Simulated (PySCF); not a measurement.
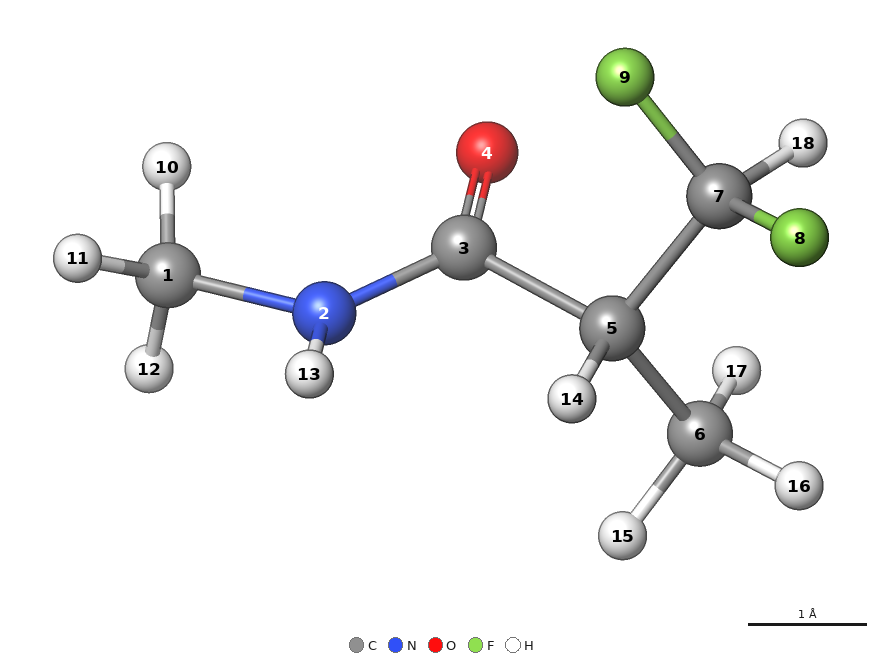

The atoms are numbered. Geometry: a frame of a GFN2-xTB molecular-dynamics simulation, not a minimum.

Give these bond angles: C1–N2–H13, N2–C1–H10, C3–C5–C6, C3–C5–C7, C3–C5–H14, C5–C6–H15, C5–C6–H16, C5–C7–F8, C5–C7–F9, C6–C5–C7, F8–C7–F9, F9–C7–H18.

```csv
angle,degrees
C1–N2–H13,110.9
N2–C1–H10,113.7
C3–C5–C6,108.7
C3–C5–C7,108.5
C3–C5–H14,110.7
C5–C6–H15,103.1
C5–C6–H16,103.8
C5–C7–F8,114.1
C5–C7–F9,107.6
C6–C5–C7,112.1
F8–C7–F9,104.4
F9–C7–H18,105.7
```

Time and hardware: the PBE0/pcSseg-1 NMR shielding run behind this (18 atoms in its input) needed 80 s (wall time) on one thread (processor not recorded).
